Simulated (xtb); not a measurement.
## Run report: C2H5GaO, geometry relaxation (part 4 of 5)

Continued. System: C2H5GaO, SMILES C[C](=O)[GaH2]. Method: GFN1-xTB (xtb 6.7.1). The geometry comes from this level: GFN2-xTB.

Geometry of the input (Å):
```
C  0.2324  1.2571  -0.7066
C  0.3726  -0.1942  -0.3612
O  1.0969  -0.9650  -0.9563
Ga -0.5562  -1.3065  1.1099
H  0.6440  1.8397  0.1198
H  0.7527  1.5064  -1.6310
H  -0.8282  1.5017  -0.7833
H  -0.0111  -2.7868  1.0514
H  -1.7030  -0.8525  2.1573
```

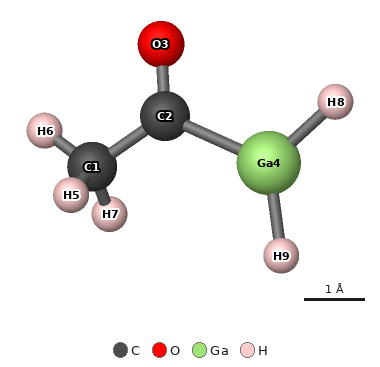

**Figure 1.** The geometry at step 12 of the log (ball-and-stick view, seen at a tilt; atoms are numbered from 1 in the order of the input).

Log, continued:
```
  Mulliken/CM5 charges         n(s)   n(p)   n(d)
     1C    -0.11883 -0.25912   1.033  3.086  0.000
     2C     0.29382  0.32394   1.141  2.566  0.000
     3O    -0.46447 -0.51096   1.724  4.740  0.000
     4Ga    0.37256  0.25836   1.323  1.147  0.157
     5H     0.04727  0.09992   0.953  0.000  0.000
     6H     0.05902  0.11397   0.941  0.000  0.000
     7H     0.04738  0.10003   0.953  0.000  0.000
     8H    -0.10544 -0.04899   1.105  0.000  0.000
     9H    -0.13131 -0.07716   1.131  0.000  0.000

Wiberg/Mayer (AO) data.
largest (>0.10) Wiberg bond orders for each atom

 ---------------------------------------------------------------------------
     #   Z sym  total        # sym  WBO       # sym  WBO       # sym  WBO
 ---------------------------------------------------------------------------
     1   6 C    3.994 --     2 C    0.998     6 H    0.977     5 H    0.953
                             7 H    0.953
     2   6 C    3.694 --     3 O    1.784     1 C    0.998     4 Ga   0.778
     3   8 O    2.091 --     2 C    1.784     4 Ga   0.184
     4  31 Ga   2.777 --     8 H    0.871     9 H    0.863     2 C    0.778
                             3 O    0.184
     5   1 H    1.006 --     1 C    0.953
     6   1 H    1.004 --     1 C    0.977
     7   1 H    1.006 --     1 C    0.953
     8   1 H    0.991 --     4 Ga   0.871
     9   1 H    0.987 --     4 Ga   0.863
 ---------------------------------------------------------------------------

Topologies differ in total number of bonds
Writing topology from bond orders to xtbtopo.mol

 dipole moment from electron density (au)
     X       Y       Z
  -0.8627   0.8205   0.7509  total (Debye):    3.578

           -------------------------------------------------
          |                Geometry Summary                 |
           -------------------------------------------------

      molecular mass/u    :      114.7836465
   center of mass at/Å    :       -0.0907426      -0.8131835       0.3885348
  moments of inertia/u·Å² :        0.5042060E+02   0.1908690E+03   0.2381408E+03
rotational constants/cm⁻¹ :        0.3343402E+00   0.8832045E-01   0.7078852E-01

 * 6 selected distances

     #   Z          #   Z                                           value/Å
     2   6 C        3   8 O                                       1.2199889
     1   6 C        5   1 H                                       1.0924578
     1   6 C        6   1 H                                       1.0901469 (min)
     1   6 C        7   1 H                                       1.0925002
     4  31 Ga       8   1 H                                       1.5584050
     4  31 Ga       9   1 H                                       1.5722431 (max)

 * 3 distinct bonds (by element types)

   Z      Z             #   av. dist./Å        max./Å        min./Å
   1 H    6 C           3     1.0917016     1.0925002     1.0901469
   6 C    8 O           1     1.2199889     1.2199889     1.2199889
Molecule has no symmetry elements
It seems to be the C1 point group
   1 H   31 Ga          2     1.5653241     1.5722431     1.5584050

           -------------------------------------------------
          |               Frequency Printout                |
           -------------------------------------------------
 projected vibrational frequencies (cm⁻¹)
eigval :       -0.00    -0.00    -0.00     0.00     0.00     0.00
eigval :       52.73    87.97   167.50   251.85   304.02   433.25
eigval :      481.48   588.48   712.61   901.61   933.57  1103.96
eigval :     1319.04  1424.33  1425.69  1680.70  1827.02  1898.93
eigval :     2988.06  3026.54  3057.12
 reduced masses (amu)
   1: 32.46   2: 52.04   3: 45.91   4: 28.77   5: 16.71   6: 34.42   7:  1.75   8:  2.20
   9: 12.24  10:  7.52  11: 32.25  12:  7.43  13:  7.06  14: 11.41  15:  2.12  16:  4.56
  17:  7.36  18:  8.82  19:  3.51  20:  1.60  21:  1.70  22: 12.11  23:  2.73  24:  2.39
  25:  1.28  26:  1.99  27:  2.00
 IR intensities (km·mol⁻¹)
   1:  2.11   2:  0.52   3:  2.80   4:  2.83   5:  0.36   6:  3.66   7:  6.12   8:  0.00
   9:  3.88  10: 52.96  11: 45.52  12:156.51  13:189.35  14:  1.65  15:532.22  16:  3.17
  17:  1.55  18: 88.00  19: 68.09  20: 19.42  21: 21.01  22:486.29  23:436.38  24:690.27
  25:  1.51  26: 10.37  27: 20.61
 Raman intensities (Ä⁴*amu⁻¹)
   1:  0.00   2:  0.00   3:  0.00   4:  0.00   5:  0.00   6:  0.00   7:  0.00   8:  0.00
   9:  0.00  10:  0.00  11:  0.00  12:  0.00  13:  0.00  14:  0.00  15:  0.00  16:  0.00
  17:  0.00  18:  0.00  19:  0.00  20:  0.00  21:  0.00  22:  0.00  23:  0.00  24:  0.00
  25:  0.00  26:  0.00  27:  0.00
 output can be read by thermo (or use thermo option).
 writing <g98.out> molden fake output.
 recommended (thermochemical) frequency scaling factor: 1.0
           -------------------------------------------------
          |             Thermodynamic Functions             |
           -------------------------------------------------

c1  symmetry found (for desy threshold:  0.10E+00) used in thermo

          ...................................................
          :                      SETUP                      :
          :.................................................:
          :  # frequencies                          21      :
          :  # imaginary freq.                       0      :
          :  linear?                             false      :
          :  only rotor calc.                    false      :
          :  symmetry                               c1      :
          :  rotational number                       1      :
          :  scaling factor                  1.0000000      :
          :  rotor cutoff                   50.0000000 cm⁻¹ :
          :  imag. cutoff                  -20.0000000 cm⁻¹ :
          :.................................................:

    mode    ω/cm⁻¹     T·S(HO)/kcal·mol⁻¹    T·S(FR)/kcal·mol⁻¹   T·S(vib)
   ------------------------------------------------------------------------
       1     52.73    -1.40491 ( 55.30%)    -1.04018 ( 44.70%)    -1.24190
       2     87.97    -1.10455 ( 90.55%)    -0.88882 (  9.45%)    -1.08416
       3    167.50    -0.73446 ( 99.21%)    -0.69822 (  0.79%)    -0.73417
       4    251.85    -0.51210 ( 99.84%)    -0.57746 (  0.16%)    -0.51220
   ------------------------------------------------------------------------

   temp. (K)  partition function   enthalpy   heat capacity  entropy
                                   cal/mol     cal/K/mol   cal/K/mol   J/K/mol
 298.15  VIB   61.5                 2537.828     14.898     16.083
         ROT  0.116E+06              888.752      2.981     26.149
         INT  0.712E+07             3426.580     17.879     42.232
         TR   0.119E+28             1481.254      4.968     40.111
         TOT                        4907.8343    22.8469    82.3432   344.5238

       T/K    H(0)-H(T)+PV         H(T)/Eh          T*S/Eh         G(T)/Eh
   ------------------------------------------------------------------------
    298.15    0.782113E-02    0.640155E-01    0.391239E-01    0.248916E-01
   ------------------------------------------------------------------------

         :::::::::::::::::::::::::::::::::::::::::::::::::::::
         ::                  THERMODYNAMIC                  ::
         :::::::::::::::::::::::::::::::::::::::::::::::::::::
         :: total free energy         -12.883670296161 Eh   ::
         ::.................................................::
         :: total energy              -12.908561862429 Eh   ::
         :: zero point energy           0.056194328901 Eh   ::
         :: G(RRHO) w/o ZPVE           -0.031302762632 Eh   ::
         :: G(RRHO) contrib.            0.024891566269 Eh   ::
         :::::::::::::::::::::::::::::::::::::::::::::::::::::

optimized geometry written to: xtbopt.xyz

           -------------------------------------------------
          | TOTAL ENERGY              -12.908561862429 Eh   |
          | TOTAL ENTHALPY            -12.844546401656 Eh   |
          | TOTAL FREE ENERGY         -12.883670296161 Eh   |
          | GRADIENT NORM               0.000065994104 Eh/α |
          | HOMO-LUMO GAP               2.871587504460 eV   |
           -------------------------------------------------

------------------------------------------------------------------------
------------------------------------------------------------------------
 total:
 *  cpu-time:     0 d,  0 h,  0 min,  0.410 sec
 * ratio c/w:     1.000 speedup
 SCF:
 *  cpu-time:     0 d,  0 h,  0 min,  0.006 sec
 * ratio c/w:     1.000 speedup
 ANC optimizer:
 *  cpu-time:     0 d,  0 h,  0 min,  0.128 sec
 * ratio c/w:     1.000 speedup
 analytical hessian:
 *  cpu-time:     0 d,  0 h,  0 min,  0.270 sec
 * ratio c/w:     1.000 speedup
```

File vibspectrum:
```
$vibrational spectrum
#  mode     symmetry     wave number   IR intensity    selection rules
#                         cm**(-1)      (km*mol⁻¹)        IR
     1                      -0.00         0.00000          -
     2                      -0.00         0.00000          -
     3                      -0.00         0.00000          -
     4                       0.00         0.00000          -
     5                       0.00         0.00000          -
     6                       0.00         0.00000          -
     7        a             52.73         6.11693         YES
     8        a             87.97         0.00267         NO
     9        a            167.50         3.87636         YES
    10        a            251.85        52.96329         YES
    11        a            304.02        45.51901         YES
    12        a            433.25       156.51053         YES
    13        a            481.48       189.34896         YES
    14        a            588.48         1.65020         YES
    15        a            712.61       532.21796         YES
    16        a            901.61         3.16622         YES
    17        a            933.57         1.55276         YES
    18        a           1103.96        87.99568         YES
    19        a           1319.04        68.08669         YES
    20        a           1424.33        19.42497         YES
    21        a           1425.69        21.00579         YES
    22        a           1680.70       486.29427         YES
    23        a           1827.02       436.38381         YES
    24        a           1898.93       690.27301         YES
    25        a           2988.06         1.50979         YES
    26        a           3026.54        10.37245         YES
    27        a           3057.12        20.61435         YES
$end
```

File xtbopt.xyz:
```
9
 energy: -12.908561862429 gnorm: 0.000065983486 xtb: 6.7.1
C            0.19821531734736        1.21420852596708       -0.65147349247530
C            0.42963450612918       -0.26965880757657       -0.41386062671473
O            1.21238291140256       -0.85251364437816       -1.14595195150337
Ga          -0.51661521459566       -1.32361557196734        1.06961282891741
H            0.45745088955279        1.76165989771585        0.25767874586787
H            0.79370383048248        1.57916810997664       -1.48850270311978
H           -0.86355686475478        1.37887136489438       -0.84916604582147
H           -0.13553781002198       -2.82917204435665        1.19886255921209
H           -1.57566756555939       -0.65895783031016        2.02281068561986
```

Standard error:
```
normal termination of xtb
```

Trajectory as extended XYZ (Å, eV, eV/Å), 21 of the 25 frames kept, from step=0 to step=24:
```
9
Properties=species:S:1:pos:R:3 step=0 energy=-351.12973
C     0.2324    1.2571   -0.7066
C     0.3726   -0.1942   -0.3612
O     1.0969   -0.9650   -0.9563
Ga   -0.5562   -1.3065    1.1099
H     0.6440    1.8397    0.1198
H     0.7527    1.5064   -1.6310
H    -0.8282    1.5017   -0.7833
H    -0.0111   -2.7868    1.0514
H    -1.7030   -0.8525    2.1573
9
Properties=species:S:1:pos:R:3 step=1 energy=-351.22232
C     0.2284    1.2414   -0.6955
C     0.3807   -0.2210   -0.3613
O     1.1385   -0.9152   -1.0326
Ga   -0.5622   -1.2988    1.1191
H     0.6410    1.8218    0.1318
H     0.7445    1.5079   -1.6199
H    -0.8322    1.4840   -0.7737
H    -0.0449   -2.7732    1.0880
H    -1.6938   -0.8470    2.1443
9
Properties=species:S:1:pos:R:3 step=2 energy=-351.24449
C     0.2166    1.2376   -0.6788
C     0.3802   -0.2351   -0.3634
O     1.1538   -0.8787   -1.0722
Ga   -0.5519   -1.3314    1.0997
H     0.6288    1.8136    0.1525
H     0.7352    1.5085   -1.6004
H    -0.8446    1.4795   -0.7615
H    -0.0666   -2.8109    1.1414
H    -1.6514   -0.7831    2.0827
9
Properties=species:S:1:pos:R:3 step=4 energy=-351.25517
C     0.1996    1.2228   -0.6516
C     0.4130   -0.2685   -0.4025
O     1.1862   -0.8605   -1.1345
Ga   -0.5388   -1.3309    1.0601
H     0.6002    1.7797    0.1998
H     0.7136    1.5259   -1.5637
H    -0.8679    1.4474   -0.7258
H    -0.0980   -2.8190    1.2027
H    -1.6079   -0.6968    2.0154
9
Properties=species:S:1:pos:R:3 step=5 energy=-351.25820
C     0.2004    1.2213   -0.6536
C     0.4120   -0.2681   -0.4069
O     1.1886   -0.8590   -1.1386
Ga   -0.5260   -1.3288    1.0727
H     0.5979    1.7729    0.2022
H     0.7124    1.5368   -1.5636
H    -0.8679    1.4392   -0.7256
H    -0.1029   -2.8234    1.2011
H    -1.6143   -0.6910    2.0123
9
Properties=species:S:1:pos:R:3 step=6 energy=-351.25894
C     0.2009    1.2192   -0.6536
C     0.4162   -0.2685   -0.4133
O     1.1927   -0.8571   -1.1473
Ga   -0.5214   -1.3250    1.0735
H     0.5944    1.7651    0.2074
H     0.7101    1.5477   -1.5606
H    -0.8688    1.4291   -0.7233
H    -0.1110   -2.8235    1.2091
H    -1.6130   -0.6871    2.0082
9
Properties=species:S:1:pos:R:3 step=7 energy=-351.25918
C     0.1999    1.2143   -0.6498
C     0.4223   -0.2720   -0.4203
O     1.1972   -0.8565   -1.1593
Ga   -0.5197   -1.3243    1.0699
H     0.5868    1.7539    0.2177
H     0.7067    1.5582   -1.5520
H    -0.8714    1.4149   -0.7189
H    -0.1137   -2.8212    1.2146
H    -1.6081   -0.6673    1.9981
9
Properties=species:S:1:pos:R:3 step=8 energy=-351.25929
C     0.1998    1.2148   -0.6494
C     0.4223   -0.2716   -0.4212
O     1.1965   -0.8562   -1.1608
Ga   -0.5194   -1.3240    1.0666
H     0.5843    1.7544    0.2193
H     0.7086    1.5585   -1.5500
H    -0.8714    1.4157   -0.7212
H    -0.1166   -2.8225    1.2200
H    -1.6042   -0.6692    1.9966
9
Properties=species:S:1:pos:R:3 step=10 energy=-351.25939
C     0.2002    1.2149   -0.6491
C     0.4199   -0.2721   -0.4202
O     1.1922   -0.8580   -1.1611
Ga   -0.5186   -1.3246    1.0685
H     0.5772    1.7552    0.2227
H     0.7167    1.5579   -1.5459
H    -0.8704    1.4169   -0.7300
H    -0.1137   -2.8217    1.2167
H    -1.6035   -0.6686    1.9985
9
Properties=species:S:1:pos:R:3 step=11 energy=-351.25955
C     0.2023    1.2150   -0.6482
C     0.4166   -0.2729   -0.4216
O     1.1805   -0.8622   -1.1689
Ga   -0.5162   -1.3237    1.0716
H     0.5507    1.7537    0.2372
H     0.7425    1.5638   -1.5295
H    -0.8670    1.4133   -0.7595
H    -0.1106   -2.8200    1.2148
H    -1.5988   -0.6671    2.0041
9
Properties=species:S:1:pos:R:3 step=12 energy=-351.25965
C     0.2033    1.2155   -0.6473
C     0.4163   -0.2731   -0.4225
O     1.1753   -0.8633   -1.1741
Ga   -0.5149   -1.3237    1.0721
H     0.5380    1.7534    0.2434
H     0.7535    1.5671   -1.5210
H    -0.8648    1.4110   -0.7730
H    -0.1105   -2.8211    1.2163
H    -1.5961   -0.6659    2.0062
9
Properties=species:S:1:pos:R:3 step=13 energy=-351.25974
C     0.2048    1.2161   -0.6466
C     0.4162   -0.2730   -0.4241
O     1.1690   -0.8646   -1.1799
Ga   -0.5137   -1.3225    1.0727
H     0.5215    1.7527    0.2509
H     0.7672    1.5719   -1.5101
H    -0.8614    1.4065   -0.7904
H    -0.1113   -2.8209    1.2180
H    -1.5924   -0.6663    2.0095
9
Properties=species:S:1:pos:R:3 step=14 energy=-351.25975
C     0.2052    1.2162   -0.6459
C     0.4163   -0.2732   -0.4246
O     1.1670   -0.8649   -1.1829
Ga   -0.5133   -1.3222    1.0727
H     0.5121    1.7525    0.2553
H     0.7749    1.5739   -1.5040
H    -0.8602    1.4041   -0.8002
H    -0.1119   -2.8209    1.2186
H    -1.5901   -0.6654    2.0111
9
Properties=species:S:1:pos:R:3 step=16 energy=-351.25976
C     0.2049    1.2163   -0.6462
C     0.4167   -0.2728   -0.4240
O     1.1686   -0.8645   -1.1808
Ga   -0.5131   -1.3226    1.0727
H     0.5049    1.7531    0.2566
H     0.7791    1.5751   -1.5006
H    -0.8595    1.4022   -0.8073
H    -0.1132   -2.8220    1.2172
H    -1.5884   -0.6647    2.0124
9
Properties=species:S:1:pos:R:3 step=17 energy=-351.25978
C     0.2044    1.2160   -0.6467
C     0.4175   -0.2728   -0.4233
O     1.1720   -0.8637   -1.1781
Ga   -0.5132   -1.3225    1.0728
H     0.4970    1.7536    0.2582
H     0.7833    1.5761   -1.4974
H    -0.8593    1.3996   -0.8147
H    -0.1151   -2.8224    1.2150
H    -1.5867   -0.6640    2.0141
9
Properties=species:S:1:pos:R:3 step=18 energy=-351.25980
C     0.2031    1.2155   -0.6476
C     0.4196   -0.2724   -0.4217
O     1.1805   -0.8615   -1.1717
Ga   -0.5141   -1.3227    1.0721
H     0.4853    1.7548    0.2597
H     0.7883    1.5774   -1.4933
H    -0.8598    1.3950   -0.8255
H    -0.1192   -2.8236    1.2113
H    -1.5836   -0.6624    2.0167
9
Properties=species:S:1:pos:R:3 step=19 energy=-351.25983
C     0.2001    1.2145   -0.6498
C     0.4247   -0.2714   -0.4179
O     1.1996   -0.8565   -1.1570
Ga   -0.5160   -1.3232    1.0705
H     0.4672    1.7577    0.2598
H     0.7932    1.5787   -1.4889
H    -0.8618    1.3863   -0.8411
H    -0.1282   -2.8264    1.2038
H    -1.5787   -0.6598    2.0207
9
Properties=species:S:1:pos:R:3 step=20 energy=-351.25985
C     0.1984    1.2140   -0.6512
C     0.4282   -0.2704   -0.4151
O     1.2108   -0.8533   -1.1479
Ga   -0.5170   -1.3235    1.0695
H     0.4581    1.7599    0.2589
H     0.7948    1.5792   -1.4875
H    -0.8632    1.3809   -0.8488
H    -0.1338   -2.8282    1.1994
H    -1.5762   -0.6587    2.0227
9
Properties=species:S:1:pos:R:3 step=22 energy=-351.25985
C     0.1983    1.2142   -0.6514
C     0.4292   -0.2697   -0.4143
O     1.2115   -0.8526   -1.1465
Ga   -0.5153   -1.3230    1.0707
H     0.4579    1.7613    0.2578
H     0.7938    1.5792   -1.4884
H    -0.8633    1.3792   -0.8490
H    -0.1356   -2.8291    1.1988
H    -1.5764   -0.6595    2.0223
9
Properties=species:S:1:pos:R:3 step=23 energy=-351.25986
C     0.1983    1.2140   -0.6513
C     0.4298   -0.2699   -0.4140
O     1.2121   -0.8528   -1.1465
Ga   -0.5168   -1.3230    1.0699
H     0.4577    1.7615    0.2578
H     0.7937    1.5790   -1.4884
H    -0.8634    1.3788   -0.8489
H    -0.1350   -2.8285    1.1983
H    -1.5763   -0.6591    2.0232
9
Properties=species:S:1:pos:R:3 step=24 energy=-351.25986
C     0.1982    1.2142   -0.6515
C     0.4296   -0.2697   -0.4139
O     1.2124   -0.8525   -1.1460
Ga   -0.5166   -1.3236    1.0696
H     0.4574    1.7617    0.2577
H     0.7937    1.5792   -1.4885
H    -0.8636    1.3789   -0.8492
H    -0.1355   -2.8292    1.1989
H    -1.5757   -0.6590    2.0228
```
